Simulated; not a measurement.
# CHNS+ (doublet): energies up the ladder

Wanted for CHNS+ (doublet): energies up the ladder. Charge +1. Spin multiplicity 2.

Program: an electronic-structure code. Level of theory: the levels named in each step. These are calculated values, not measurements.

## (1) Starting point

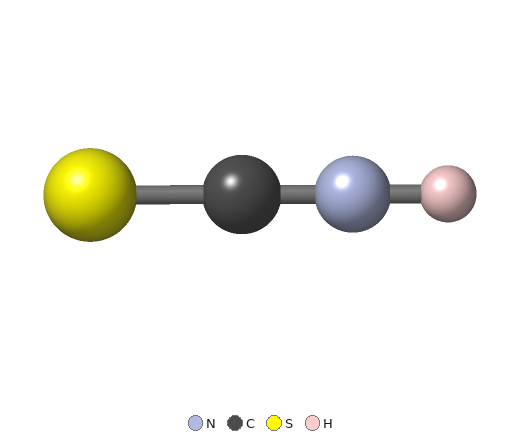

The starting structure, seen from a chosen angle (nitrogen light blue, carbon dark grey, sulfur yellow, hydrogen pink).

Structure file:

```xyz
4

N     0.0000    0.0000   -0.7322
C     0.0000    0.0000    0.4360
S     0.0000    0.0000    2.0314
H     0.0000    0.0000   -1.7352
```

## (2) A rough first relaxation, PBE-D4/def2-SVP

The input, input.yaml:

```yaml
crystal:
  periodic: [false, false, false]
  atoms:
    - { symbol: "N", position_ang: [0.0, 0.0, -0.73218] }
    - { symbol: C, position_ang: [0.0, 0.0, 0.43596] }
    - { symbol: S, position_ang: [0.0, 0.0, 2.03143] }
    - { symbol: H, position_ang: [0.0, 0.0, -1.73521] }
magnetization:
  spin_polarized: true
  initial_magnetization: 1
total_charge: 1
basis:
  gaussian: { orbitals: def2-SVP }
hamiltonian:
  xc: pbe
  dispersion: d4
relax:
  f_tol: 0.03
  max_steps: 200
```

Started as:

```
dft run input.yaml --threads 2 --pin off --max-ram 5120MiB --backend cpu --events-out ev --progress --plain --runs-dir out
```

Standard output (excerpt; [...] marks lines left out):

```text
Warning: RAYON_NUM_THREADS=2 ignored (pool sized by the plan → 2); use --threads N
[...]
Functional definition: PBE
[...]
593 factors; their error is unknown
[...]
mean field -13355.54405052 eV, -490.8071911436 hartree, gradient 6.2e-5 eV, S^2 0.756935; 1 other end points of the search recorded, 0 dependent functions left out
[...]
reference -13355.54407021 eV, -490.8071918672 hartree; 15, 14 occupied and 36, 37 virtual orbitals, 593 factors
relax step   1: F+E_penalty+E_count = -13355.59688926 eV  Δ(F+E_penalty+E_count) = +0.000e0 eV  max|allowed force component| = 1.197e0 eV/Å  Δτ_max = 0.0000 Å  (52 SCF iters, accepted)
[...]
relax step   3: F+E_penalty+E_count = -13355.63425281 eV  Δ(F+E_penalty+E_count) = -5.084e-3 eV  max|allowed force component| = 2.895e-1 eV/Å  Δτ_max = 0.0102 Å  (30 SCF iters, accepted)
[...]
relax step   4: F+E_penalty+E_count = -13355.63482561 eV  Δ(F+E_penalty+E_count) = -5.728e-4 eV  max|allowed force component| = 2.557e-2 eV/Å  Δτ_max = 0.0033 Å  (30 SCF iters, accepted)
593 factors; their error is unknown
[...]
mean field -13355.58239801 eV, -490.8086003878 hartree, gradient 4.8e-5 eV, S^2 0.757034; 2 other end points of the search recorded, 0 dependent functions left out
[...]
reference -13355.58241780 eV, -490.8086011153 hartree; 15, 14 occupied and 36, 37 virtual orbitals, 593 factors
Total energy: -13355.63484540 eV, -490.8105277941 hartree
Atom 0 at    -0.000000    -0.000000    -0.739816 Å, force     0.000000    -0.000000     0.014767 eV/Å
Atom 1 at    -0.000000     0.000000     0.439604 Å, force    -0.000000    -0.000000    -0.025568 eV/Å
Atom 2 at     0.000000    -0.000000     2.065964 Å, force     0.000000     0.000000     0.006106 eV/Å
Atom 3 at     0.000000    -0.000000    -1.765752 Å, force    -0.000000     0.000000     0.004696 eV/Å
Dipole moment:     0.000000    -0.000000    -0.602454 e Å
```

Run time: 8.6 s. Hardware: 2 threads of Intel Xeon at 2.50GHz (Skylake/Cascade Lake), shared host; peak memory 0.14 GiB.

The steps of the relaxation:

```
step  energy from step 1 (eV)  largest force component (eV/Å)
   1                   0.0000                          1.1973
   2                  -0.0323                          0.6210
   3                  -0.0374                          0.2895
   4                  -0.0379                          0.0256
```

Step 1 is the start.

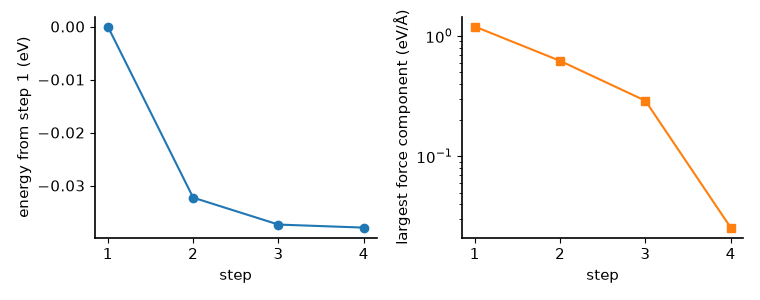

Energy and largest force along the relaxation.

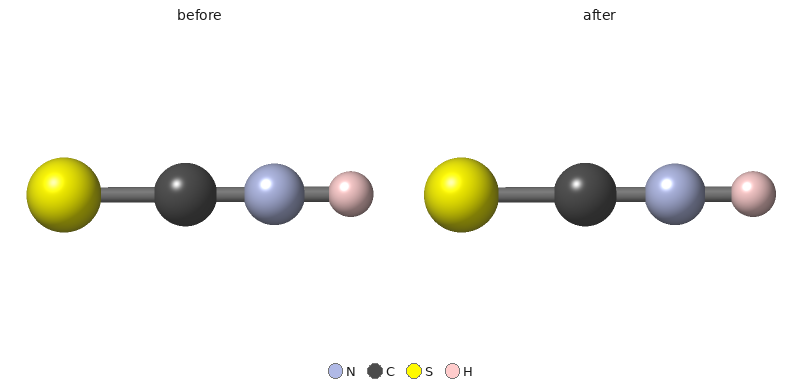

Before and after, at one scale.

Before: Bond lengths: N1–C2 1.168 Å, C2–S3 1.595 Å, N1–H4 1.003 Å. Angles: N1–C2–S3 180.0°, C2–N1–H4 180.0°.

After: Bond lengths: N1–C2 1.179 Å, C2–S3 1.626 Å, N1–H4 1.026 Å. Angles: N1–C2–S3 180.0°, C2–N1–H4 180.0°.

## (3) Relaxation, PBE0-D4/def2-TZVPP

The input, input.yaml:

```yaml
crystal:
  periodic: [false, false, false]
  atoms:
    - { symbol: "N", position_ang: [0.0, 0.0, -0.73981607] }
    - { symbol: C, position_ang: [0.0, 0.0, 0.439604] }
    - { symbol: S, position_ang: [0.0, 0.0, 2.06596377] }
    - { symbol: H, position_ang: [0.0, 0.0, -1.76575169] }
magnetization:
  spin_polarized: true
  initial_magnetization: 1
total_charge: 1
basis:
  gaussian: { orbitals: def2-TZVPP }
hamiltonian:
  xc: pbe0
  dispersion: d4
relax:
  f_tol: 0.002
  max_steps: 150
```

Started as:

```
dft run input.yaml --threads 2 --pin off --max-ram 5120MiB --backend cpu --events-out ev --progress --plain --runs-dir out
```

Standard output (excerpt; [...] marks lines left out):

```text
Warning: RAYON_NUM_THREADS=2 ignored (pool sized by the plan → 2); use --threads N
[...]
Functional definition: PBE0
[...]
709 factors; their error is unknown
[...]
mean field -13362.84914122 eV, -491.0756482753 hartree, gradient 6.3e-5 eV, S^2 0.769152; 0 other end points of the search recorded, 0 dependent functions left out
[...]
reference -13362.84916181 eV, -491.0756490321 hartree; 15, 14 occupied and 103, 104 virtual orbitals, 709 factors
relax step   1: F+E_penalty+E_count = -13362.89266046 eV  Δ(F+E_penalty+E_count) = +0.000e0 eV  max|allowed force component| = 2.199e0 eV/Å  Δτ_max = 0.0000 Å  (34 SCF iters, accepted)
[...]
relax step   4: F+E_penalty+E_count = -13362.93563945 eV  Δ(F+E_penalty+E_count) = -1.086e-5 eV  max|allowed force component| = 1.951e-2 eV/Å  Δτ_max = 0.0003 Å  (27 SCF iters, accepted)
[...]
relax step   5: F+E_penalty+E_count = -13362.93564378 eV  Δ(F+E_penalty+E_count) = -4.332e-6 eV  max|allowed force component| = 2.510e-4 eV/Å  Δτ_max = 0.0003 Å  (26 SCF iters, accepted)
709 factors; their error is unknown
[...]
mean field -13362.89188333 eV, -491.0772190190 hartree, gradient 5.4e-5 eV, S^2 0.765906; 1 other end points of the search recorded, 0 dependent functions left out
[...]
reference -13362.89190384 eV, -491.0772197728 hartree; 15, 14 occupied and 103, 104 virtual orbitals, 709 factors
Total energy: -13362.93566430 eV, -491.0788279398 hartree
Atom 0 at     0.000000    -0.000000    -0.729471 Å, force    -0.000000     0.000000     0.000251 eV/Å
Atom 1 at     0.000000    -0.000000     0.425023 Å, force     0.000000    -0.000000    -0.000065 eV/Å
Atom 2 at    -0.000000     0.000000     2.043186 Å, force    -0.000000     0.000000    -0.000156 eV/Å
Atom 3 at    -0.000000     0.000000    -1.738738 Å, force    -0.000000     0.000000    -0.000030 eV/Å
Dipole moment:     0.000000     0.000000    -0.566725 e Å
```

Wall time 23 s (2 threads of Intel Xeon at 2.50GHz (Skylake/Cascade Lake), shared host); peak memory 0.22 GiB.

Relaxation path:

```
step  E - E(step 1) (eV)  largest force component (eV/Å)
   1              0.0000                          2.1994
   2             -0.0425                          0.2063
   3             -0.0430                          0.0408
   4             -0.0430                          0.0195
   5             -0.0430                          0.0003
```

Step 1 is the start.

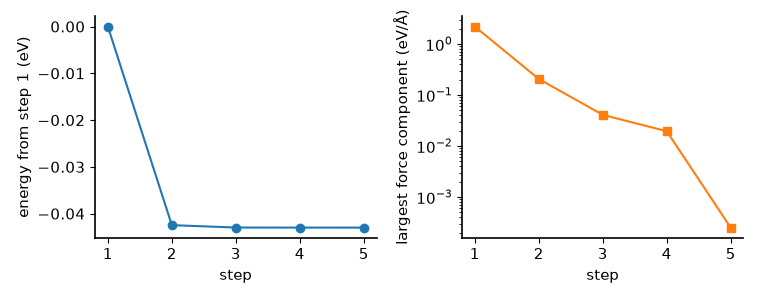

Energy and largest force along the relaxation.

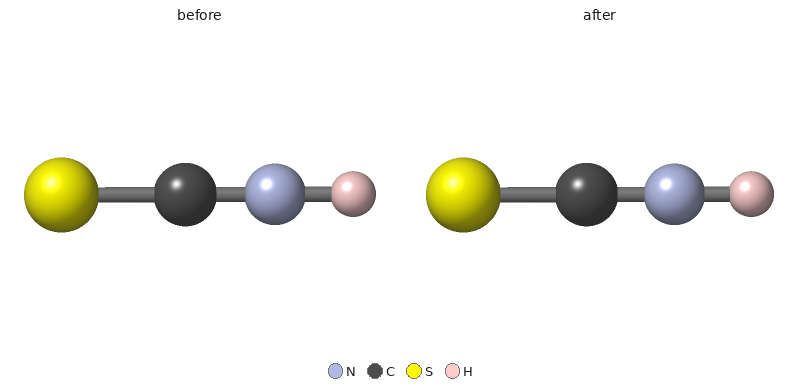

Before and after, at one scale. The change is too small to see at this scale.

Before: Bond lengths: N1–C2 1.179 Å, C2–S3 1.626 Å, N1–H4 1.026 Å. Angles: N1–C2–S3 180.0°, C2–N1–H4 180.0°.

After: Bond lengths: N1–C2 1.154 Å, C2–S3 1.618 Å, N1–H4 1.009 Å. Angles: N1–C2–S3 180.0°, C2–N1–H4 180.0°.

## (4) Frequencies, PBE0-D4/def2-TZVPP

The input, input.yaml:

```yaml
crystal:
  periodic: [false, false, false]
  atoms:
    - { symbol: "N", position_ang: [0.0, 0.0, -0.72947136] }
    - { symbol: C, position_ang: [0.0, 0.0, 0.42502314] }
    - { symbol: S, position_ang: [0.0, 0.0, 2.04318599] }
    - { symbol: H, position_ang: [0.0, 0.0, -1.73873776] }
magnetization:
  spin_polarized: true
  initial_magnetization: 1
total_charge: 1
basis:
  gaussian: { orbitals: def2-TZVPP }
hamiltonian:
  xc: pbe0
  dispersion: d4
phonons: {}
```

Started as:

```
dft run input.yaml --threads 2 --pin off --max-ram 5120MiB --backend cpu --events-out ev --progress --plain --runs-dir out
```

Standard output (excerpt; [...] marks lines left out):

```text
Warning: RAYON_NUM_THREADS=2 ignored (pool sized by the plan → 2); use --threads N
[...]
[... 1 set-up line as earlier in the session ...]
[...]
709 factors; their error is unknown
[...]
mean field -13362.89188333 eV, -491.0772190190 hartree, gradient 3.0e-5 eV, S^2 0.765906; 0 other end points of the search recorded, 0 dependent functions left out
[...]
reference -13362.89190384 eV, -491.0772197728 hartree; 15, 14 occupied and 103, 104 virtual orbitals, 709 factors
[...]
709 factors; their error is unknown
mean field -13362.89186852 eV, -491.0772184747 hartree, gradient 2.0e-6 eV, S^2 0.765907; 0 other end points of the search recorded, 0 dependent functions left out
[...]
reference -13362.89188903 eV, -491.0772192285 hartree; 15, 14 occupied and 103, 104 virtual orbitals, 709 factors
[...]
709 factors; their error is unknown
[...]
reference -13362.89175106 eV, -491.0772141580 hartree; 15, 14 occupied and 103, 104 virtual orbitals, 709 factors
[...]
709 factors; their error is unknown
mean field -13362.89174886 eV, -491.0772140771 hartree, gradient 2.4e-6 eV, S^2 0.765910; 0 other end points of the search recorded, 0 dependent functions left out
[...]
reference -13362.89176937 eV, -491.0772148312 hartree; 15, 14 occupied and 103, 104 virtual orbitals, 709 factors
Total energy: -13362.93566430 eV, -491.0788279398 hartree
Atom 0 at     0.000000     0.000000    -0.729471 Å, force    -0.000000     0.000000     0.000240 eV/Å
Atom 1 at     0.000000     0.000000     0.425023 Å, force     0.000000    -0.000000    -0.000042 eV/Å
Atom 2 at     0.000000     0.000000     2.043186 Å, force    -0.000000     0.000000    -0.000168 eV/Å
Atom 3 at     0.000000     0.000000    -1.738738 Å, force    -0.000000     0.000000    -0.000030 eV/Å
Dipole moment:    -0.000000    -0.000000    -0.566725 e Å
Vibrations: 200.50 379.76 444.29 637.12 755.65 2127.70 3684.61 cm⁻¹, zero-point energy 0.510172 eV
```

Wall time 63 s (2 threads of Intel Xeon at 2.50GHz (Skylake/Cascade Lake), shared host); peak memory 0.22 GiB.

Harmonic frequencies (cm⁻¹; negative: imaginary): 200, 380, 444, 637, 756, 2128, 3685.

## (5) Single point, PBE-D4/def2-TZVPP

Edit input.yaml of step 4 so:

```diff
@@ -14,4 +14,3 @@
 hamiltonian:
-  xc: pbe0
+  xc: pbe
   dispersion: d4
-phonons: {}
```

Started as:

```
dft run input.yaml --threads 2 --pin off --max-ram 5120MiB --backend cpu --events-out ev --progress --plain --runs-dir out
```

Standard output:

```text
Warning: RAYON_NUM_THREADS=2 ignored (pool sized by the plan → 2); use --threads N
Engine: dft, x86_64-unknown-linux-gnu
[... 1 set-up line as earlier in the session ...]
  parameter kappa = 0.804
  parameter beta = 0.06672455060314922
  exchange = pbe_x(kappa = kappa, mu = beta*pi^2/3)
  correlation = pbe_c(beta = beta)
678 factors; their error is unknown
mean field evaluation 1: about -13330.8091 eV, gradient 8.4e1 eV
mean field evaluation 2: about -13086.6542 eV, gradient 2.1e2 eV
mean field evaluation 4: about -13361.8900 eV, gradient 7.7e0 eV
mean field evaluation 8: about -13362.1968 eV, gradient 8.0e-2 eV
mean field evaluation 16: about -13362.1887 eV, gradient 5.7e-5 eV
mean field -13362.18870803 eV, -491.0513778033 hartree, gradient 5.7e-5 eV, S^2 0.756964; 1 other end points of the search recorded, 0 dependent functions left out
reference -13362.18873552 eV, -491.0513788135 hartree; 15, 14 occupied and 103, 104 virtual orbitals, 678 factors
Total energy: -13362.24149598 eV, -491.0533177248 hartree
```

Wall time 3 s (2 threads of Intel Xeon at 2.50GHz (Skylake/Cascade Lake), shared host); peak memory 0.18 GiB.

## (6) Single point, r2SCAN-D4/def2-TZVPP

Edit input.yaml of step 5 so:

```diff
@@ -14,3 +14,3 @@
 hamiltonian:
-  xc: pbe
+  xc: r2scan
   dispersion: d4
```

Started as:

```
dft run input.yaml --threads 2 --pin off --max-ram 5120MiB --backend cpu --events-out ev --progress --plain --runs-dir out
```

Standard output:

```text
Warning: RAYON_NUM_THREADS=2 ignored (pool sized by the plan → 2); use --threads N
[... 1 set-up line as earlier in the session ...]
Functional definition: r2SCAN
  parameter k0 = 0.174
  parameter k1 = 0.065
  parameter a1 = 4.9479
  exchange = r2scan_x(k0 = k0, k1 = k1, a1 = a1)
  correlation = r2scan_c
678 factors; their error is unknown
mean field evaluation 1: about -13342.8216 eV, gradient 7.5e1 eV
mean field evaluation 2: about -13199.1400 eV, gradient 1.7e2 eV
mean field evaluation 4: about -13365.0418 eV, gradient 2.4e1 eV
mean field evaluation 8: about -13367.5694 eV, gradient 1.2e-1 eV
mean field evaluation 16: about -13367.5645 eV, gradient 2.5e-3 eV
mean field -13367.56449706 eV, -491.2489344062 hartree, gradient 7.6e-5 eV, S^2 0.768443; 1 other end points of the search recorded, 0 dependent functions left out
reference -13367.56450563 eV, -491.2489347214 hartree; 15, 14 occupied and 103, 104 virtual orbitals, 678 factors
Total energy: -13367.57621733 eV, -491.2493651182 hartree
```

Wall time 6.5 s (2 threads of Intel Xeon at 2.50GHz (Skylake/Cascade Lake), shared host); peak memory 0.21 GiB.

[end of part 1 of 2]
